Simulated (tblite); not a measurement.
C₇H₁₆P₂: geometry relaxation (part 1 of 4)

- system: C₇H₁₆P₂
- method: GFN2-xTB geometry optimisation, gas phase (tblite 0.8.0)

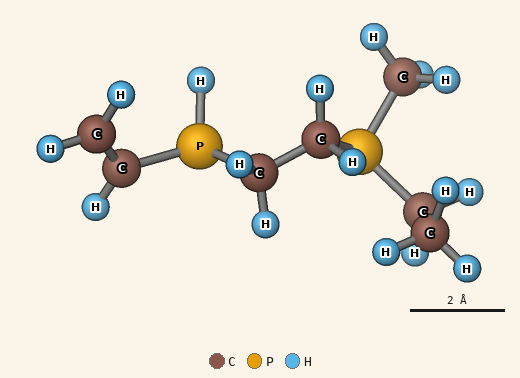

*The input geometry (ball-and-stick view, seen at a tilt).*

Bond lengths as drawn: C–C 1.35 to 1.51 Å, C–H 1.08 to 1.13 Å, C–P 1.84 to 1.88 Å and H–P 1.43 Å.

### The input
```
{"job": {"kind": "relax", "xc": "GFN2-xTB", "basis": "xTB"}, "charge": 0, "multiplicity": 1}
C      4.628200     0.260600     0.378100
C      3.892300     0.049400    -0.734800
P      2.209200    -0.677800    -0.556800
C      1.083500     0.669600     0.082200
C     -0.170300     0.149400     0.738400
P     -1.241700    -0.848400    -0.437400
C     -2.046700    -2.151400     0.641800
C     -2.667400     0.172700    -1.055500
C     -2.668200     1.524400    -0.397200
H      4.252700     0.037100     1.380100
H      5.615800     0.689100     0.224700
H      4.302200     0.285100    -1.706400
H      2.270300    -1.839200     0.273800
H      1.648100     1.286800     0.840300
H      0.818700     1.316200    -0.792500
H     -0.016000    -0.409000     1.686300
H     -0.774000     1.065400     1.013100
H     -2.881200    -1.614000     1.173900
H     -2.541200    -2.927200     0.039400
H     -1.313700    -2.517500     1.381800
H     -3.654800    -0.287500    -0.783200
H     -2.680700     0.287600    -2.150600
H     -2.827800     1.355900     0.710100
H     -1.734000     2.036500    -0.596600
H     -3.514100     2.110300    -0.786600
```

The first line tells a small driver script what to run in tblite; the rest is the geometry in Å.

Machine: 1 CPU thread, shared host.

Command:
```bash
OMP_NUM_THREADS=1 python <driver script> task.json out
```

### What the program printed
```
step      E/eV     max force
  0    -763.75635    3.375
  1    -764.27041    2.433
  2    -764.59528    1.476
  3    -764.76006    1.059
  4    -764.86418    0.869
  5    -764.92626    0.635
  6    -764.98889    0.559
  7    -765.03466    0.526
  8    -765.08105    0.629
  9    -765.11320    0.485
 10    -765.13591    0.295
 11    -765.15307    0.324
 12    -765.17034    0.346
 13    -765.18767    0.310
 14    -765.20469    0.301
 15    -765.21870    0.254
 16    -765.22804    0.213
 17    -765.23488    0.220
 18    -765.24259    0.224
 19    -765.25113    0.221
 20    -765.25814    0.196
 21    -765.26286    0.123
 22    -765.26662    0.123
 23    -765.27029    0.123
 24    -765.27412    0.136
 25    -765.27771    0.134
 26    -765.28096    0.138
 27    -765.28439    0.118
 28    -765.28824    0.129
 29    -765.29185    0.149
 30    -765.29477    0.127
 31    -765.29726    0.135
 32    -765.29979    0.133
 33    -765.30270    0.180
 34    -765.30565    0.156
 35    -765.30821    0.122
 36    -765.31070    0.106
 37    -765.31375    0.165
 38    -765.31749    0.192
 39    -765.32127    0.139
 40    -765.32428    0.112
 41    -765.32676    0.108
 42    -765.32988    0.189
 43    -765.33453    0.222
 44    -765.33989    0.176
 45    -765.34414    0.179
 46    -765.34691    0.158
 47    -765.34909    0.235
 48    -765.35236    0.196
 49    -765.35830    0.123
 50    -765.36203    0.118
 51    -765.36515    0.157
 52    -765.36826    0.150
 53    -765.37458    0.172
 54    -765.37978    0.175
 55    -765.38289    0.203
 56    -765.38810    0.186
 57    -765.39257    0.166
 58    -765.40631    0.281
 59    -765.41314    0.258
 60    -765.42473    0.257
 61    -765.43476    0.436
 62    -765.44185    0.284
 63    -765.44976    0.170
 64    -765.45939    0.219
 65    -765.46699    0.179
 66    -765.47433    0.162
 67    -765.47737    0.140
 68    -765.48178    0.145
 69    -765.48762    0.158
 70    -765.49146    0.175
 71    -765.49488    0.173
 72    -765.49868    0.122
 73    -765.50284    0.106
 74    -765.50470    0.118
 75    -765.50738    0.108
 76    -765.50918    0.074
 77    -765.51053    0.109
 78    -765.51203    0.134
 79    -765.51409    0.184
 80    -765.51676    0.161
 81    -765.51929    0.126
 82    -765.52168    0.146
 83    -765.52424    0.126
 84    -765.52654    0.090
 85    -765.52841    0.088
 86    -765.53021    0.103
 87    -765.53265    0.148
 88    -765.53599    0.161
 89    -765.53961    0.119
 90    -765.54244    0.096
 91    -765.54488    0.111
 92    -765.54751    0.121
 93    -765.55186    0.125
 94    -765.55611    0.131
 95    -765.56015    0.117
 96    -765.56289    0.197
 97    -765.56730    0.151
 98    -765.57204    0.154
 99    -765.57822    0.141
100    -765.58054    0.112
101    -765.58274    0.117
102    -765.58466    0.098
103    -765.58660    0.137
104    -765.58869    0.117
105    -765.59109    0.144
106    -765.59268    0.125
107    -765.59498    0.112
108    -765.59681    0.118
109    -765.59809    0.110
110    -765.59925    0.069
111    -765.60027    0.064
112    -765.60129    0.060
113    -765.60240    0.060
114    -765.60346    0.081
115    -765.60431    0.059
116    -765.60495    0.049
117    -765.60554    0.061
118    -765.60625    0.078
119    -765.60699    0.063
120    -765.60762    0.046
121    -765.60812    0.050
122    -765.60855    0.044
123    -765.60897    0.041
124    -765.60938    0.037
125    -765.60975    0.051
126    -765.61010    0.059
127    -765.61047    0.066
128    -765.61083    0.038
129    -765.61115    0.038
130    -765.61148    0.041
131    -765.61187    0.050
132    -765.61240    0.054
133    -765.61300    0.054
134    -765.61369    0.062
135    -765.61446    0.075
136    -765.61534    0.082
137    -765.61623    0.078
138    -765.61702    0.062
139    -765.61760    0.045
140    -765.61802    0.041
141    -765.61836    0.038
142    -765.61867    0.049
143    -765.61899    0.051
144    -765.61932    0.040
145    -765.61966    0.033
146    -765.61981    0.033
147    -765.62000    0.027
148    -765.62012    0.026
149    -765.62025    0.025
150    -765.62037    0.026
151    -765.62048    0.025
152    -765.62059    0.024
153    -765.62072    0.033
154    -765.62088    0.033
155    -765.62109    0.030
156    -765.62134    0.029
157    -765.62158    0.027
158    -765.62178    0.029
159    -765.62194    0.025
160    -765.62207    0.021
161    -765.62216    0.017
162    -765.62222    0.015
163    -765.62226    0.024
164    -765.62231    0.015
165    -765.62236    0.018
166    -765.62241    0.018
167    -765.62245    0.022
168    -765.62247    0.013
169    -765.62250    0.011
170    -765.62253    0.013
171    -765.62257    0.013
172    -765.62261    0.015
173    -765.62266    0.017
174    -765.62274    0.019
175    -765.62283    0.017
176    -765.62291    0.016
177    -765.62297    0.016
178    -765.62302    0.016
179    -765.62307    0.015
180    -765.62311    0.013
181    -765.62315    0.012
182    -765.62318    0.011
183    -765.62321    0.011
184    -765.62325    0.011
185    -765.62327    0.010
186    -765.62330    0.008
```

### Trajectory as extended XYZ (Å, eV, eV/Å), 33 of the 187 frames kept, from step=0 to step=186
```
25
Properties=species:S:1:pos:R:3:forces:R:3 step=0 energy=-763.75635
C     4.6282    0.2606    0.3781   -0.3740   0.0210  -1.2910
C     3.8923    0.0494   -0.7348    0.2030   0.0500   2.6080
P     2.2092   -0.6778   -0.5568   -0.9170  -0.9530  -3.1050
C     1.0835    0.6696    0.0822    1.0130   0.3480   1.0450
C    -0.1703    0.1494    0.7384   -1.7690   0.9750   0.9070
P    -1.2417   -0.8484   -0.4374    1.4680  -1.8740  -1.5360
C    -2.0467   -2.1514    0.6418   -0.9620   1.4230   0.7740
C    -2.6674    0.1727   -1.0555   -1.3650  -0.0360   0.5580
C    -2.6682    1.5244   -0.3972   -0.8040   0.2920   0.8700
H     4.2527    0.0371    1.3801    0.3430   0.1440  -0.5100
H     5.6158    0.6891    0.2247   -0.0960  -0.1620   0.5570
H     4.3022    0.2851   -1.7064   -0.4090  -0.1300   0.0020
H     2.2703   -1.8392    0.2738    0.3410   1.2660   0.7990
H     1.6481    1.2868    0.8403   -0.4060  -0.2140  -0.5910
H     0.8187    1.3162   -0.7925    0.3910  -0.5900   0.5480
H    -0.0160   -0.4090    1.6863    0.1890   0.1140  -0.6670
H    -0.7740    1.0654    1.0131    0.5790  -0.7360   0.1160
H    -2.8812   -1.6140    1.1739    0.6290  -0.5590  -0.0410
H    -2.5412   -2.9272    0.0394    0.6630   0.2420   0.1710
H    -1.3137   -2.5175    1.3818   -0.4710  -0.0570  -0.5980
H    -3.6548   -0.2875   -0.7832    0.7940  -0.1390  -0.2420
H    -2.6807    0.2876   -2.1506    0.4690  -0.2910   0.3340
H    -2.8278    1.3559    0.7101    0.2180   0.5590  -1.0660
H    -1.7340    2.0365   -0.5966   -0.0680   0.2700   0.1190
H    -3.5141    2.1103   -0.7866    0.3410   0.0390   0.2410
25
Properties=species:S:1:pos:R:3:forces:R:3 step=6 energy=-764.98889
C     4.6037    0.2600    0.3601   -0.0940  -0.0770   0.1560
C     3.8176    0.0208   -0.6818    0.1010   0.1070   0.1560
P     2.1218   -0.7295   -0.7561    0.0470   0.1700   0.1390
C     1.1067    0.6074    0.0992    0.0690   0.3550  -0.0180
C    -0.2131    0.1443    0.7112   -0.1190   0.1470   0.2850
P    -1.1719   -0.9217   -0.5218    0.0720  -0.0320   0.0910
C    -2.0596   -2.0669    0.6417   -0.1460  -0.0280   0.2640
C    -2.6535    0.1465   -1.0183   -0.3110   0.2550   0.0390
C    -2.6906    1.5312   -0.3882   -0.0970   0.1230   0.2480
H     4.2929    0.0465    1.3718   -0.0550  -0.0440   0.0160
H     5.6101    0.6790    0.2787   -0.4630  -0.1580  -0.1420
H     4.2193    0.2581   -1.6548   -0.0920   0.0300  -0.2810
H     2.3011   -1.6075    0.3213   -0.0230   0.1820   0.2740
H     1.6627    1.2441    0.8138    0.0760  -0.5430  -0.1110
H     0.8642    1.2708   -0.7319   -0.0510   0.1990  -0.2380
H    -0.0114   -0.4282    1.6217   -0.0260  -0.2600  -0.1560
H    -0.7762    1.0375    1.0435    0.2080  -0.4200  -0.2130
H    -2.8726   -1.6024    1.2153    0.2740   0.0460  -0.1790
H    -2.4735   -2.8878    0.0582   -0.1000   0.0910  -0.1300
H    -1.3539   -2.5205    1.3328    0.1410   0.0880   0.0470
H    -3.6044   -0.3611   -0.7872    0.4190  -0.1170   0.0080
H    -2.6249    0.2571   -2.1049    0.1510  -0.0570  -0.0380
H    -2.8252    1.4357    0.6930   -0.0280   0.1240  -0.1230
H    -1.7651    2.0697   -0.5802   -0.0320   0.0550  -0.0510
H    -3.5150    2.1410   -0.7706    0.0790  -0.2350  -0.0410
25
Properties=species:S:1:pos:R:3:forces:R:3 step=12 energy=-765.17034
C     4.5432    0.2343    0.3752   -0.0030   0.0520  -0.1020
C     3.7766    0.0391   -0.6879   -0.1530  -0.1060  -0.0110
P     2.1034   -0.7308   -0.7536   -0.0550  -0.1150   0.3220
C     1.0948    0.6278    0.0572    0.1780  -0.1260   0.0470
C    -0.1947    0.1135    0.6953   -0.0320   0.0800  -0.0350
P    -1.1510   -0.9343   -0.5287    0.0720   0.0900  -0.0200
C    -2.0417   -2.0571    0.6530   -0.0090   0.1120   0.0000
C    -2.6208    0.1648   -1.0002    0.0830  -0.1750   0.0140
C    -2.6990    1.5513   -0.3736   -0.0250  -0.1110  -0.0170
H     4.2575    0.0183    1.3972   -0.1310  -0.0630  -0.2250
H     5.5324    0.6527    0.2550    0.0010   0.0000   0.0700
H     4.1638    0.2645   -1.6763    0.0210   0.1120   0.0620
H     2.2932   -1.4633    0.4341   -0.1040   0.0610  -0.0140
H     1.7262    1.1183    0.8098   -0.1110   0.0930  -0.1360
H     0.8597    1.3331   -0.7528    0.0290   0.0090   0.2350
H     0.0079   -0.5233    1.5656    0.1560   0.0880  -0.1650
H    -0.7746    0.9779    1.0345    0.0380  -0.2000   0.0540
H    -2.8301   -1.5523    1.2151    0.1400   0.0220  -0.0140
H    -2.4871   -2.8424    0.0431   -0.0370  -0.0390   0.1000
H    -1.3246   -2.5044    1.3387   -0.0300  -0.0480  -0.0500
H    -3.5137   -0.4283   -0.7740    0.0250   0.1490  -0.0150
H    -2.5676    0.2528   -2.0888   -0.0050   0.1100   0.0100
H    -2.8420    1.4967    0.7067   -0.0070  -0.0110  -0.0950
H    -1.7872    2.1050   -0.5859   -0.0270   0.0790   0.0090
H    -3.5353    2.1102   -0.7920   -0.0140  -0.0650  -0.0240
25
Properties=species:S:1:pos:R:3:forces:R:3 step=17 energy=-765.23488
C     4.5058    0.2296    0.3537   -0.0290  -0.0620   0.0030
C     3.7365    0.0303   -0.7033    0.0320  -0.0380  -0.0630
P     2.0813   -0.7675   -0.7041   -0.0080   0.0260  -0.1040
C     1.1071    0.6276    0.0527   -0.0150   0.0670   0.0430
C    -0.1747    0.1008    0.6761    0.0290  -0.0720   0.0360
P    -1.1175   -0.9414   -0.5472   -0.0540  -0.0230  -0.0460
C    -2.0196   -2.0407    0.6481    0.0260  -0.0180  -0.0130
C    -2.5828    0.1592   -0.9988    0.0230   0.0400  -0.0620
C    -2.6987    1.5448   -0.3796    0.0290   0.0430  -0.0130
H     4.1896   -0.0222    1.3514   -0.0150  -0.0690   0.0840
H     5.4962    0.6456    0.2566   -0.0080   0.0670   0.0560
H     4.1325    0.3004   -1.6746   -0.1670  -0.0190  -0.1140
H     2.2599   -1.4133    0.5289    0.0170  -0.0020   0.0350
H     1.7418    1.1063    0.7983    0.0210   0.1530   0.1570
H     0.8678    1.3701   -0.7112    0.0660  -0.0350  -0.1520
H     0.0727   -0.5579    1.5079    0.0630  -0.0780   0.1240
H    -0.7765    0.9215    1.0562   -0.0470   0.0620   0.0960
H    -2.7761   -1.5079    1.2189    0.0330   0.1070   0.0660
H    -2.5088   -2.8230    0.0685   -0.0010   0.0050   0.0110
H    -1.3130   -2.5097    1.3284    0.0430  -0.0380  -0.0310
H    -3.4769   -0.4228   -0.7709   -0.0490  -0.0170  -0.0570
H    -2.5411    0.2821   -2.0825    0.0190  -0.0390  -0.0850
H    -2.8544    1.5104    0.6952   -0.0010  -0.0750   0.0650
H    -1.8112    2.1380   -0.5870    0.0240   0.0310  -0.0080
H    -3.5509    2.0639   -0.8150   -0.0320  -0.0160  -0.0280
25
Properties=species:S:1:pos:R:3:forces:R:3 step=23 energy=-765.27029
C     4.4820    0.2079    0.3418   -0.0210   0.0170  -0.0090
C     3.7185    0.0129   -0.7221   -0.0110   0.0320   0.0460
P     2.0625   -0.7728   -0.6798   -0.0120   0.0690  -0.0140
C     1.1172    0.6482    0.0706   -0.0830   0.0070   0.0180
C    -0.1594    0.0892    0.6908    0.0240   0.0370   0.0090
P    -1.1002   -0.9433   -0.5564    0.0290   0.0650   0.1000
C    -2.0043   -2.0290    0.6490    0.0260  -0.0060   0.0130
C    -2.5617    0.1608   -1.0203   -0.0430   0.0890  -0.0190
C    -2.6966    1.5440   -0.3889    0.0020  -0.0160  -0.0130
H     4.1550   -0.0742    1.3330    0.0370  -0.0530  -0.0690
H     5.4602    0.6642    0.2833   -0.0660  -0.0180  -0.0330
H     4.0559    0.3095   -1.7097   -0.0010  -0.0150   0.0580
H     2.2509   -1.3875    0.5644    0.0500  -0.0730   0.0420
H     1.7331    1.1538    0.8257   -0.0500  -0.0340  -0.0880
H     0.8957    1.3644   -0.7283   -0.0490  -0.0350   0.0530
H     0.1216   -0.5880    1.5060   -0.0580   0.0440  -0.0490
H    -0.7782    0.8879    1.1034    0.0390  -0.0370   0.0200
H    -2.7190   -1.4580    1.2414    0.0510  -0.0220   0.0240
H    -2.5284   -2.8042    0.0901   -0.0480   0.0870  -0.0050
H    -1.2910   -2.5230    1.3054    0.0330   0.0150  -0.0070
H    -3.4662   -0.4145   -0.8031    0.0520  -0.0420  -0.0490
H    -2.5182    0.2846   -2.1058    0.0690  -0.0150  -0.0110
H    -2.8548    1.4874    0.6887    0.0100  -0.0240  -0.0780
H    -1.8209    2.1632   -0.5852   -0.0540  -0.0650   0.0030
H    -3.5648    2.0406   -0.8273    0.0720  -0.0090   0.0590
25
Properties=species:S:1:pos:R:3:forces:R:3 step=29 energy=-765.29185
C     4.4561    0.1971    0.3320    0.0210  -0.0470   0.0050
C     3.6822    0.0173   -0.7246   -0.0020  -0.0270  -0.0080
P     2.0368   -0.7738   -0.6564   -0.0060  -0.0890   0.0790
C     1.1008    0.6589    0.0825    0.0430   0.0030  -0.0020
C    -0.1604    0.0958    0.7129   -0.0270   0.0270   0.0470
P    -1.0844   -0.9225   -0.5445    0.0470  -0.0780  -0.0150
C    -1.9804   -2.0092    0.6591   -0.0470   0.0540   0.0240
C    -2.5417    0.1659   -1.0501    0.0350  -0.0870  -0.0020
C    -2.6961    1.5331   -0.4017   -0.0100  -0.0220   0.0100
H     4.1465   -0.1483    1.3060    0.0310   0.0390   0.0510
H     5.4205    0.6773    0.2790    0.0140  -0.0220  -0.0290
H     4.0026    0.3194   -1.7125    0.0090   0.1080  -0.0240
H     2.2675   -1.3987    0.5896   -0.0630   0.0780  -0.1100
H     1.7154    1.1872    0.8185    0.0320  -0.0230  -0.0090
H     0.8708    1.3552   -0.7288   -0.0680   0.0070  -0.0070
H     0.1345   -0.6018    1.5018   -0.0220  -0.0110   0.0470
H    -0.7746    0.8746    1.1643   -0.0190   0.0430  -0.0210
H    -2.6512   -1.4270    1.2886    0.0180   0.0260   0.0730
H    -2.5644   -2.7393    0.1012    0.0220  -0.0160   0.0080
H    -1.2552   -2.5332    1.2801   -0.0420  -0.0300  -0.0690
H    -3.4359   -0.4341   -0.8605    0.0000   0.0140  -0.0580
H    -2.4564    0.2842   -2.1339    0.0110   0.0540   0.0120
H    -2.8512    1.4490    0.6718    0.0150  -0.0040   0.0210
H    -1.8277    2.1595   -0.5886    0.0480   0.0030   0.0160
H    -3.5651    2.0376   -0.8192   -0.0410   0.0010  -0.0390
```

Run time: the GFN2-xTB geometry optimisation behind this (25 atoms in its input) needed 2 s of wall time on one thread of Arm Neoverse V1, with a peak memory of 0.18 GiB. The machine was shared with other jobs, which can slow a run.
